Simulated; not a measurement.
CH6NSi (SMILES [CH2][SiH2]N) (doublet)

```yaml
atoms:
  - { symbol: C, position_ang: [-0.2171, -0.5211, 1.4506] }
  - { symbol: N, position_ang: [-1.2118, -0.3308, -1.4512] }
  - { symbol: Si, position_ang: [-0.5966, 0.5360, -0.0384] }
  - { symbol: H, position_ang: [-1.6573, 1.5316, 0.3278] }
  - { symbol: H, position_ang: [0.7534, -1.0287, 1.5932] }
  - { symbol: H, position_ang: [-2.1273, -0.7838, -1.3472] }
  - { symbol: H, position_ang: [-0.9795, -0.7924, 2.2024] }
  - { symbol: H, position_ang: [-0.5691, -0.9977, -1.8945] }
  - { symbol: H, position_ang: [0.6633, 1.2150, -0.4882] }
```

Geometry: BLYP-D3(BJ)/def2-SVP.

The calculation used isolated molecule in a Gaussian basis; Kohn-Sham density functional theory, functional PBE0.

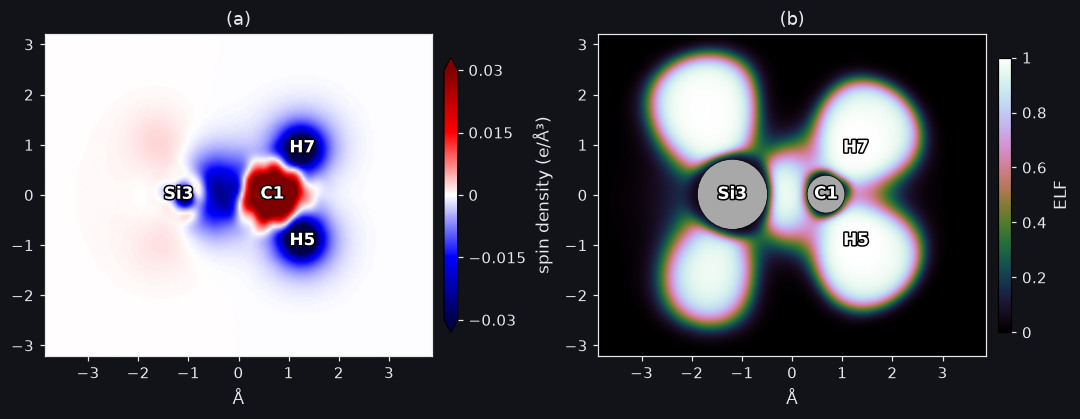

Figure 1. (a) spin density (α minus β); (b) electron localisation function on the plane of atoms Si3, C1 and H5. Grey discs cover the atomic cores in the ELF map.

### What does the map show?

- The plane passes through C, Si and H nuclei.
- C–Si (1.87 Å): the ELF peaks at about 0.95 between the atoms: localised, covalent bonding.
- C–H (1.10 Å): the ELF climbs to about 1 towards the hydrogen, as it does in any bond to H: an ordinary covalent bond to hydrogen.
- The unpaired spin (1 electron) lies mostly on C1 (about 0.8) and Si3 (about 0.1), in electrons by Hirshfeld's partition.

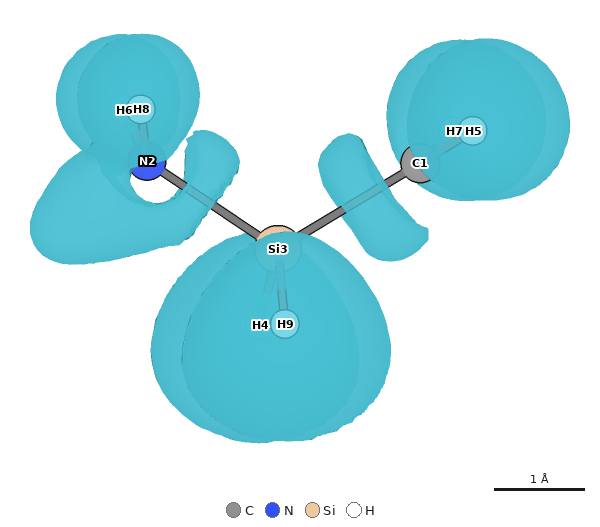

Figure 2. Isosurface of the ELF at 0.8 (cyan), seen across its widest extent. Core shells and regions of very low density are left out.

### Identify the bonds, lone pairs and shells in this picture.

At this value the surface marks out one region between bonded C–Si atoms (shared pairs), four regions around hydrogen nuclei and one joined region spread over several atoms (H, N), in which their bonds and any lone pairs are merged. Profiles from the grid: Si–N (1.77 Å): the ELF peaks at about 0.90 between the atoms: a polar covalent bond.

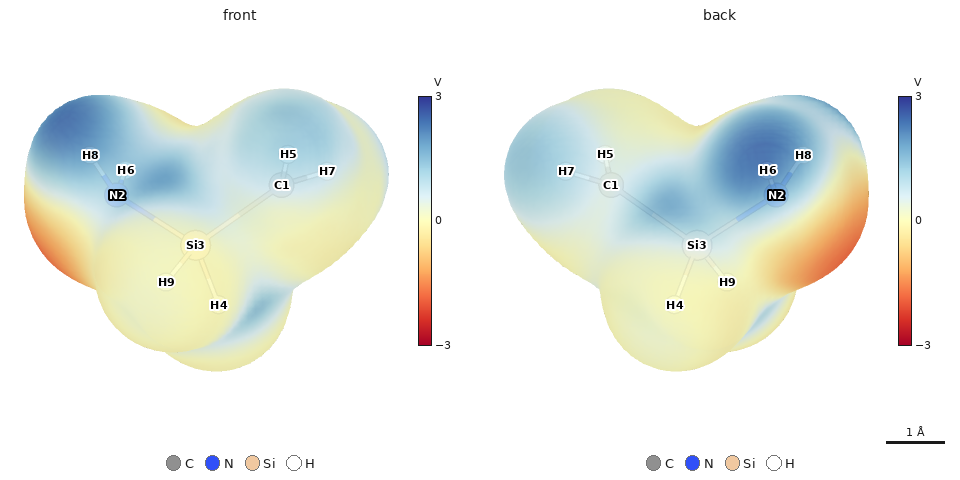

Figure 3. The molecular electrostatic potential painted on the density surface at 0.004 e/bohr³, seen from the front and from behind; the colour scale runs from red (negative) to blue (positive).

### Describe the electrostatic potential map.

The most negative region (about −1.7 V) lies over N2, the most positive (about +2.4 V) over H6 and H8. N2 is a likely acceptor of a hydrogen bond.

The run behind this (9 atoms in its input) took 5.4 s (wall time) on one thread of Intel Xeon 6975P-C (Granite Rapids). The command was `dft run input.yaml --threads 1 --pin off --max-ram 2610MiB --events-out events.jsonl --progress --plain --runs-dir runs`. The host was shared, and the program was a development build.
